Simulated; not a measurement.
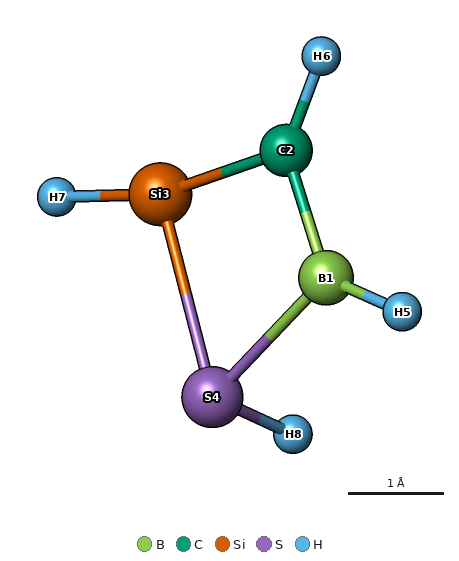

*The starting structure (ball-and-stick view, seen at a tilt; atoms are numbered from 1 in the order of the input).*

Geometry relaxation of CH$_{4}$BSSi (charge +1)

- system: CH$_{4}$BSSi, charge +1
- method: RHF/6-31G*

It belongs to a series of runs on one base structure; here: start relaxed. Figures and captions count atoms from 1; the log counts them from 0 in places.

What the program printed:
```
The last accepted step is kept in [file] (removed where the run ends without a failure and the disk answers)
Engine: dft, aarch64-unknown-linux-gnu
Functional definition: HF
  exchange = exact_x
  correlation = 0
these checks for a lower state are left out or cut short: stability, starts, cluster_reference, orbital_swaps, neighbouring_geometries, increment
815 factors; integrals over basis functions are off by at most 4.7e-4 eV
mean field evaluation 1: about -20430.4448 eV, gradient 4.0e1 eV
mean field evaluation 2: about -20430.5290 eV, gradient 4.0e1 eV
mean field evaluation 4: about -20435.5134 eV, gradient 3.9e0 eV
mean field evaluation 8: about -20435.5983 eV, gradient 1.4e-1 eV
mean field -20435.59864978 eV, -750.9943986330 hartree, gradient 7.7e-6 eV, S^2 0.000000; 0 other end points of the search recorded, 0 dependent functions left out
the calculation of the forces begins
reference -20435.59864978 eV, -750.9943986330 hartree; 22, 22 occupied and 54, 54 virtual orbitals, 815 factors
relax step   1: F+E_penalty+E_count = -20435.59864978 eV  Δ(F+E_penalty+E_count) = +0.000e0 eV  max|allowed force component| = 3.135e0 eV/Å  Δτ_max = 0.0000 Å  (21 SCF iters, accepted)
these checks for a lower state are left out or cut short: stability, starts, cluster_reference, orbital_swaps, neighbouring_geometries, increment
815 factors; integrals over basis functions are off by at most 4.9e-4 eV
mean field evaluation 16: about -20435.9270 eV, gradient 7.7e-4 eV
mean field -20435.92701333 eV, -751.0064657711 hartree, gradient 9.9e-6 eV, S^2 0.000000; 0 other end points of the search recorded, 0 dependent functions left out
the calculation of the forces begins
reference -20435.92701333 eV, -751.0064657711 hartree; 22, 22 occupied and 54, 54 virtual orbitals, 815 factors
relax step   2: F+E_penalty+E_count = -20435.92701333 eV  Δ(F+E_penalty+E_count) = -3.284e-1 eV  max|allowed force component| = 1.355e0 eV/Å  Δτ_max = 0.1938 Å  (22 SCF iters, accepted)
these checks for a lower state are left out or cut short: stability, starts, cluster_reference, orbital_swaps, neighbouring_geometries, increment
815 factors; integrals over basis functions are off by at most 5.0e-4 eV
mean field -20435.98195064 eV, -751.0084846800 hartree, gradient 2.9e-6 eV, S^2 0.000000; 0 other end points of the search recorded, 0 dependent functions left out
the calculation of the forces begins
reference -20435.98195064 eV, -751.0084846800 hartree; 22, 22 occupied and 54, 54 virtual orbitals, 815 factors
relax step   3: F+E_penalty+E_count = -20435.98195064 eV  Δ(F+E_penalty+E_count) = -5.494e-2 eV  max|allowed force component| = 1.084e0 eV/Å  Δτ_max = 0.1768 Å  (24 SCF iters, accepted)
these checks for a lower state are left out or cut short: stability, starts, cluster_reference, orbital_swaps, neighbouring_geometries, increment
815 factors; integrals over basis functions are off by at most 4.6e-4 eV
mean field evaluation 32: about -20435.9664 eV, gradient 2.7e-3 eV
mean field -20435.96643610 eV, -751.0079145310 hartree, gradient 1.1e-6 eV, S^2 0.000000; 0 other end points of the search recorded, 0 dependent functions left out
the calculation of the forces begins
reference -20435.96643610 eV, -751.0079145310 hartree; 22, 22 occupied and 54, 54 virtual orbitals, 815 factors
relax step   4: F+E_penalty+E_count = -20435.96643610 eV  Δ(F+E_penalty+E_count) = +1.551e-2 eV  max|allowed force component| = 8.124e-1 eV/Å  Δτ_max = 0.2000 Å  (24 SCF iters, rejected (line search))
these checks for a lower state are left out or cut short: stability, starts, cluster_reference, orbital_swaps, neighbouring_geometries, increment
815 factors; integrals over basis functions are off by at most 4.7e-4 eV
mean field -20436.05972184 eV, -751.0113427188 hartree, gradient 8.8e-6 eV, S^2 0.000000; 0 other end points of the search recorded, 0 dependent functions left out
the calculation of the forces begins
reference -20436.05972184 eV, -751.0113427188 hartree; 22, 22 occupied and 54, 54 virtual orbitals, 815 factors
relax step   5: F+E_penalty+E_count = -20436.05972184 eV  Δ(F+E_penalty+E_count) = -7.777e-2 eV  max|allowed force component| = 1.724e-1 eV/Å  Δτ_max = 0.0968 Å  (22 SCF iters, accepted)
these checks for a lower state are left out or cut short: stability, starts, cluster_reference, orbital_swaps, neighbouring_geometries, increment
815 factors; integrals over basis functions are off by at most 4.6e-4 eV
mean field -20436.06281580 eV, -751.0114564198 hartree, gradient 9.4e-6 eV, S^2 0.000000; 0 other end points of the search recorded, 0 dependent functions left out
the calculation of the forces begins
reference -20436.06281580 eV, -751.0114564198 hartree; 22, 22 occupied and 54, 54 virtual orbitals, 815 factors
relax step   6: F+E_penalty+E_count = -20436.06281580 eV  Δ(F+E_penalty+E_count) = -3.094e-3 eV  max|allowed force component| = 2.758e-1 eV/Å  Δτ_max = 0.1000 Å  (21 SCF iters, accepted)
these checks for a lower state are left out or cut short: stability, starts, cluster_reference, orbital_swaps, neighbouring_geometries, increment
815 factors; integrals over basis functions are off by at most 4.6e-4 eV
mean field -20436.06945586 eV, -751.0117004376 hartree, gradient 8.7e-6 eV, S^2 0.000000; 0 other end points of the search recorded, 0 dependent functions left out
the calculation of the forces begins
reference -20436.06945586 eV, -751.0117004376 hartree; 22, 22 occupied and 54, 54 virtual orbitals, 815 factors
relax step   7: F+E_penalty+E_count = -20436.06945586 eV  Δ(F+E_penalty+E_count) = -6.640e-3 eV  max|allowed force component| = 7.467e-2 eV/Å  Δτ_max = 0.0191 Å  (23 SCF iters, accepted)
these checks for a lower state are left out or cut short: stability, starts, cluster_reference, orbital_swaps, neighbouring_geometries, increment
815 factors; integrals over basis functions are off by at most 4.5e-4 eV
mean field evaluation 64: about -20436.0696 eV, gradient 1.6e-6 eV
mean field -20436.06964847 eV, -751.0117075157 hartree, gradient 8.8e-6 eV, S^2 0.000000; 0 other end points of the search recorded, 0 dependent functions left out
the calculation of the forces begins
reference -20436.06964847 eV, -751.0117075157 hartree; 22, 22 occupied and 54, 54 virtual orbitals, 815 factors
relax step   8: F+E_penalty+E_count = -20436.06964847 eV  Δ(F+E_penalty+E_count) = -1.926e-4 eV  max|allowed force component| = 1.302e-1 eV/Å  Δτ_max = 0.0290 Å  (23 SCF iters, accepted)
these checks for a lower state are left out or cut short: stability, starts, cluster_reference, orbital_swaps, neighbouring_geometries, increment
815 factors; integrals over basis functions are off by at most 4.5e-4 eV
mean field -20436.07129352 eV, -751.0117679701 hartree, gradient 3.5e-6 eV, S^2 0.000000; 0 other end points of the search recorded, 0 dependent functions left out
the calculation of the forces begins
reference -20436.07129352 eV, -751.0117679701 hartree; 22, 22 occupied and 54, 54 virtual orbitals, 815 factors
relax step   9: F+E_penalty+E_count = -20436.07129352 eV  Δ(F+E_penalty+E_count) = -1.645e-3 eV  max|allowed force component| = 6.560e-2 eV/Å  Δτ_max = 0.0077 Å  (16 SCF iters, accepted)
these checks for a lower state are left out or cut short: stability, starts, cluster_reference, orbital_swaps, neighbouring_geometries, increment
815 factors; integrals over basis functions are off by at most 4.5e-4 eV
mean field -20436.07244590 eV, -751.0118103194 hartree, gradient 8.8e-6 eV, S^2 0.000000; 0 other end points of the search recorded, 0 dependent functions left out
the calculation of the forces begins
reference -20436.07244590 eV, -751.0118103194 hartree; 22, 22 occupied and 54, 54 virtual orbitals, 815 factors
relax step  10: F+E_penalty+E_count = -20436.07244590 eV  Δ(F+E_penalty+E_count) = -1.152e-3 eV  max|allowed force component| = 4.385e-2 eV/Å  Δτ_max = 0.0355 Å  (22 SCF iters, accepted)
these checks for a lower state are left out or cut short: stability, starts, cluster_reference, orbital_swaps, neighbouring_geometries, increment
815 factors; integrals over basis functions are off by at most 4.5e-4 eV
mean field -20436.07261831 eV, -751.0118166552 hartree, gradient 4.2e-6 eV, S^2 0.000000; 0 other end points of the search recorded, 0 dependent functions left out
the calculation of the forces begins
reference -20436.07261831 eV, -751.0118166552 hartree; 22, 22 occupied and 54, 54 virtual orbitals, 815 factors
relax step  11: F+E_penalty+E_count = -20436.07261831 eV  Δ(F+E_penalty+E_count) = -1.724e-4 eV  max|allowed force component| = 8.570e-3 eV/Å  Δτ_max = 0.0152 Å  (16 SCF iters, accepted)
```

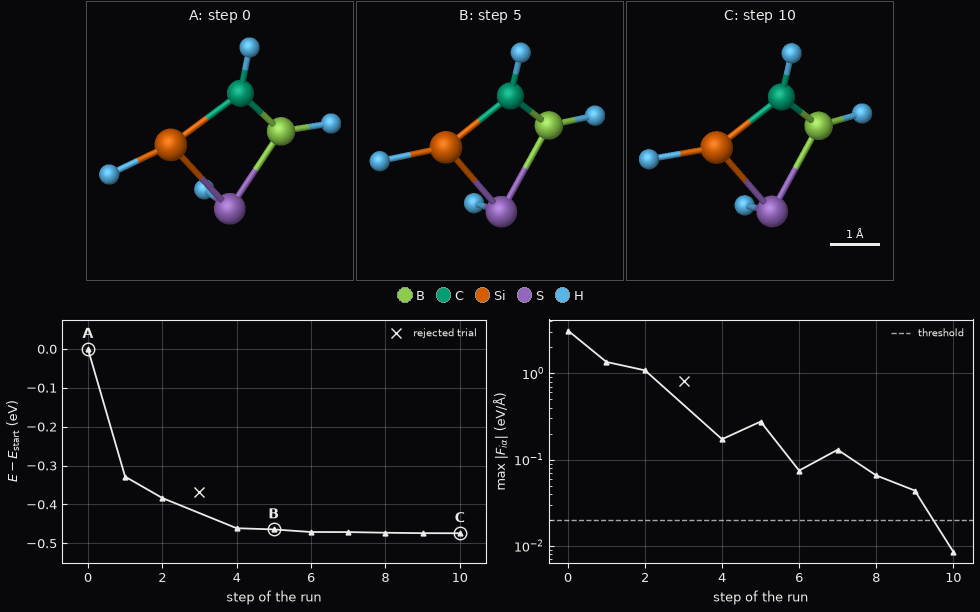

*Frames of the relaxation (ball-and-stick view, seen at a tilt) above the curves, on which the letters mark them (the first geometry is step 0 here and step 1 in the log).*

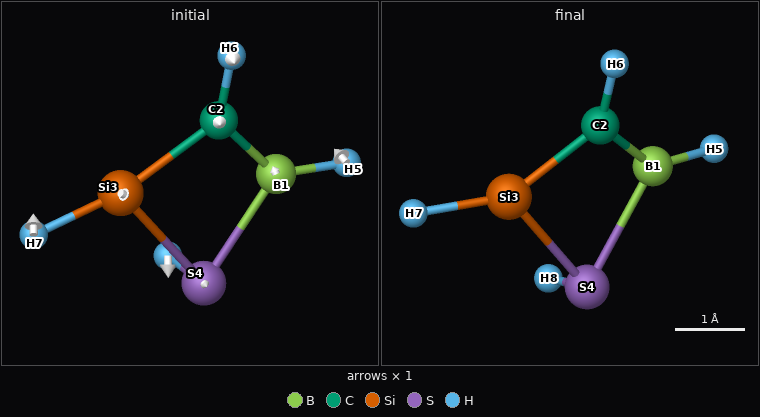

*Before (left) and after (right) the relaxation, at one scale (ball-and-stick view, seen at a tilt). The white arrows give the displacements, at true length.*

The energy falls by 0.474 eV in 10 geometry steps. Largest force component: 3.1 eV/Å at the start, 0.0086 eV/Å at the end. The line search rejected the trial step at point 3 (counted from 0) and went back. H7 moves most after the best rigid fit: 0.35 Å. By element the largest moves are H 0.35 Å, C 0.19 Å, Si 0.18 Å, B 0.12 Å, S 0.09 Å. Among the contacts that change: Si3–S4 2.334 → 2.184 Å, C2–Si3 1.796 → 1.702 Å, B1–S4 1.948 → 2.035 Å, B1–H5 1.157 → 1.173 Å. Among the angles that change: C2–Si3–H7 166.2° → 147.1°, S4–Si3–H7 112.1° → 122.5°, C2–Si3–S4 81.7° → 90.3°. (Atoms are counted from 1 in the order of the input.)

```
Total energy: -20436.07261831 eV, -751.0118166552 hartree
Atom 0 at    -0.910000     0.583710    -0.383007 Å, force    -0.003082     0.001056     0.000000 eV/Å
Atom 1 at     0.334014     1.160508     0.204762 Å, force    -0.007346     0.006183     0.002050 eV/Å
Atom 2 at     1.160698    -0.321692     0.338080 Å, force     0.006957    -0.002930     0.000121 eV/Å
Atom 3 at    -0.316807    -1.276771    -0.956164 Å, force    -0.005215    -0.002819    -0.001883 eV/Å
Atom 4 at    -2.034707     0.865674    -0.559577 Å, force     0.008570    -0.006155     0.001783 eV/Å
Atom 5 at     0.498066     2.157423     0.564186 Å, force     0.001373    -0.001075    -0.001720 eV/Å
Atom 6 at     2.254223    -1.059035     0.952653 Å, force    -0.001311     0.000255     0.001374 eV/Å
Atom 7 at    -0.985486    -2.109828    -0.160933 Å, force     0.000054     0.005487    -0.001726 eV/Å
Dipole moment:     0.191508    -0.275501     0.373179 e Å
Checks for a lower state left out: stability, starts, cluster_reference, orbital_swaps, neighbouring_geometries, increment
```

Trajectory as extended XYZ (Å, eV, eV/Å), 11 frames, from step=1 to step=11:
```
8
Properties=species:S:1:pos:R:3:forces:R:3 step=1 energy=-20435.59865
B    -0.9309    0.5254   -0.4880    0.8222   0.0119   0.3390
C     0.1875    1.1074    0.3267    2.1112  -0.7702   0.7819
Si    1.3241   -0.2810    0.4136   -3.1346   0.9585  -1.3510
S    -0.3390   -1.2891   -0.8766    0.3940  -0.2715   0.6240
H    -1.9437    0.9278   -0.8774   -0.4442   0.1116  -0.1683
H     0.3098    2.0935    0.7539   -0.1165  -0.2584  -0.1949
H     2.4383   -1.1807    0.6697    0.2609   0.3715   0.2876
H    -1.0460   -1.9033    0.0781    0.1070  -0.1534  -0.3183
8
Properties=species:S:1:pos:R:3:forces:R:3 step=2 energy=-20435.92701
B    -0.8994    0.5279   -0.4332   -0.0058   0.6163   0.1505
C     0.2411    1.1495    0.3284    1.0276  -1.3552   0.1374
Si    1.2341   -0.2865    0.3781   -1.2716   0.3477  -0.4164
S    -0.3552   -1.3176   -0.8596    0.2826  -0.0436   0.3004
H    -1.9291    0.9212   -0.8274   -0.1357  -0.0586   0.0060
H     0.3949    2.1389    0.7207   -0.1555  -0.0606  -0.1813
H     2.4197   -1.0771    0.7176   -0.0768   0.3024   0.1029
H    -1.1060   -2.0563   -0.0246    0.3352   0.2517  -0.0996
8
Properties=species:S:1:pos:R:3:forces:R:3 step=3 energy=-20435.98195
B    -0.9116    0.5634   -0.4490   -0.1397   0.8517   0.4308
C     0.2575    1.1179    0.3209   -0.0649  -0.1580  -0.2261
Si    1.1322   -0.3355    0.3310    0.8409  -0.0629   0.1392
S    -0.3613   -1.2897   -0.9133   -0.2620  -1.0836   0.4990
H    -1.9607    0.9626   -0.8077    0.0972  -0.1764  -0.0062
H     0.4436    2.0978    0.7127   -0.2068   0.0607  -0.0288
H     2.3423   -1.0497    0.7650   -0.2819   0.1474  -0.0512
H    -0.9420   -2.0669    0.0403    0.0173   0.4211  -0.7567
8
Properties=species:S:1:pos:R:3:forces:R:3 step=4 energy=-20435.96644 accepted=F
B    -0.9376    0.6148   -0.3416    0.5358  -0.4642  -0.7987
C     0.3307    1.1388    0.2211   -0.1501   0.2483   0.3098
Si    1.2181   -0.3119    0.2909   -0.8124  -0.3840   0.0105
S    -0.3005   -1.3411   -0.9416   -0.2699   0.6654   0.1415
H    -2.0326    0.8949   -0.6516   -0.0445  -0.0627   0.2460
H     0.4717    2.1217    0.6188    0.1708   0.1595  -0.0132
H     2.2971   -1.0306    0.9328    0.2444  -0.0174  -0.0251
H    -1.0469   -2.0866   -0.1288    0.3260  -0.1450   0.1292
8
Properties=species:S:1:pos:R:3:forces:R:3 step=5 energy=-20436.05972
B    -0.9091    0.5942   -0.4226   -0.1179   0.0226   0.0711
C     0.2900    1.1302    0.2854    0.0648  -0.0418  -0.0436
Si    1.1690   -0.3270    0.3199   -0.0191  -0.0879   0.0222
S    -0.3447   -1.3142   -0.9172   -0.0114  -0.0597   0.1559
H    -1.9927    0.9240   -0.7365    0.0799  -0.0425   0.0212
H     0.4524    2.1146    0.6772   -0.0290   0.0471  -0.0392
H     2.3331   -1.0391    0.8309   -0.0246   0.0343  -0.0151
H    -0.9980   -2.0826   -0.0370    0.0572   0.1281  -0.1724
8
Properties=species:S:1:pos:R:3:forces:R:3 step=6 energy=-20436.06282
B    -0.9231    0.5858   -0.3754    0.2529   0.0184  -0.1933
C     0.3149    1.1448    0.2444   -0.0159  -0.0440   0.0061
Si    1.1532   -0.3353    0.3545   -0.0086   0.0965  -0.1296
S    -0.3210   -1.2959   -0.9462   -0.1230   0.0707   0.2758
H    -2.0193    0.8946   -0.6447   -0.0833  -0.0304   0.0639
H     0.4874    2.1453    0.5936   -0.0337  -0.0582   0.0483
H     2.3044   -1.0440    0.8935   -0.0311  -0.0169   0.0325
H    -0.9967   -2.0952   -0.1197    0.0429  -0.0361  -0.1037
8
Properties=species:S:1:pos:R:3:forces:R:3 step=7 energy=-20436.06946
B    -0.9136    0.5913   -0.3911    0.0738  -0.0491  -0.0595
C     0.3192    1.1471    0.2386   -0.0223  -0.0047   0.0275
Si    1.1608   -0.3300    0.3410   -0.0059   0.0234  -0.0250
S    -0.3248   -1.2978   -0.9378   -0.0648   0.0528   0.0747
H    -2.0194    0.8894   -0.6399   -0.0143  -0.0052   0.0283
H     0.4811    2.1412    0.6092    0.0050  -0.0245  -0.0205
H     2.3019   -1.0420    0.8974   -0.0242  -0.0085   0.0122
H    -1.0051   -2.0991   -0.1174    0.0527   0.0158  -0.0377
8
Properties=species:S:1:pos:R:3:forces:R:3 step=8 energy=-20436.06965
B    -0.9165    0.5888   -0.3884    0.0743  -0.0982  -0.0765
C     0.3217    1.1467    0.2220    0.0562   0.1302   0.1140
Si    1.1612   -0.3277    0.3461   -0.0563  -0.0051  -0.0926
S    -0.3187   -1.2877   -0.9423   -0.0600   0.0289  -0.0038
H    -2.0263    0.8876   -0.6118   -0.0498  -0.0150   0.0082
H     0.4856    2.1392    0.5916    0.0042   0.0421  -0.0061
H     2.2864   -1.0483    0.9146    0.0413  -0.0317   0.0513
H    -0.9934   -2.0984   -0.1318   -0.0098  -0.0513   0.0055
8
Properties=species:S:1:pos:R:3:forces:R:3 step=9 energy=-20436.07129
B    -0.9130    0.5899   -0.3907    0.0254  -0.0656  -0.0138
C     0.3244    1.1507    0.2229    0.0093   0.0651   0.0495
Si    1.1608   -0.3266    0.3423   -0.0126  -0.0030  -0.0362
S    -0.3210   -1.2875   -0.9425   -0.0316   0.0168  -0.0189
H    -2.0274    0.8818   -0.6069   -0.0070  -0.0027   0.0051
H     0.4881    2.1444    0.5912    0.0044   0.0120  -0.0160
H     2.2832   -1.0490    0.9189    0.0076  -0.0150   0.0264
H    -0.9951   -2.1038   -0.1353    0.0043  -0.0076   0.0039
8
Properties=species:S:1:pos:R:3:forces:R:3 step=10 energy=-20436.07245
B    -0.9097    0.5840   -0.3841    0.0073   0.0034  -0.0042
C     0.3313    1.1584    0.2117   -0.0123  -0.0438  -0.0206
Si    1.1611   -0.3230    0.3366    0.0109   0.0198   0.0157
S    -0.3193   -1.2788   -0.9525    0.0028  -0.0063  -0.0198
H    -2.0302    0.8702   -0.5734   -0.0191  -0.0010   0.0047
H     0.4927    2.1547    0.5709    0.0173   0.0363   0.0164
H     2.2604   -1.0579    0.9432    0.0027  -0.0045   0.0025
H    -0.9864   -2.1076   -0.1524   -0.0096  -0.0039   0.0053
8
Properties=species:S:1:pos:R:3:forces:R:3 step=11 energy=-20436.07262
B    -0.9100    0.5837   -0.3830   -0.0031   0.0011   0.0000
C     0.3340    1.1605    0.2048   -0.0073   0.0062   0.0021
Si    1.1607   -0.3217    0.3381    0.0070  -0.0029   0.0001
S    -0.3168   -1.2768   -0.9562   -0.0052  -0.0028  -0.0019
H    -2.0347    0.8657   -0.5596    0.0086  -0.0062   0.0018
H     0.4981    2.1574    0.5642    0.0014  -0.0011  -0.0017
H     2.2542   -1.0590    0.9527   -0.0013   0.0003   0.0014
H    -0.9855   -2.1098   -0.1609    0.0001   0.0055  -0.0017
```

The run was set up as follows.

Input file:
```yaml
crystal:
  periodic: [false, false, false]
  atoms:
    - { symbol: B, position_ang: [-0.93091, 0.52536, -0.48803] }
    - { symbol: C, position_ang: [0.18746, 1.10738, 0.32671] }
    - { symbol: Si, position_ang: [1.32415, -0.28099, 0.41362] }
    - { symbol: S, position_ang: [-0.33899, -1.28905, -0.87655] }
    - { symbol: H, position_ang: [-1.94371, 0.92776, -0.87745] }
    - { symbol: H, position_ang: [0.30976, 2.09354, 0.75393] }
    - { symbol: H, position_ang: [2.43829, -1.18075, 0.66971] }
    - { symbol: H, position_ang: [-1.04605, -1.90326, 0.07806] }
total_charge: 1
basis:
  gaussian: { orbitals: "6-31G*" }
hamiltonian:
  xc: hf
relax:
  f_tol: 0.02
  max_steps: 40
scf:
  lower_state_search: "off"
```

Command:
```bash
dft run input.yaml --threads 1 --pin off --max-ram 2048MiB --backend cpu --events-out ev --progress --plain --runs-dir out
```

Results in brief:

| quantity | value |
| --- | --- |
| outcome | converged |
| total energy | −20436.0726 eV |
| mean-field energy | −20436.0726 eV |
| largest force (length of the vector) at the end | 0.011 eV/Å |
| hardware | 1 thread of Arm Neoverse V2, 24 GiB of memory available, shared host |
| wall time | 16 s |
| peak memory | 0.13 GiB |
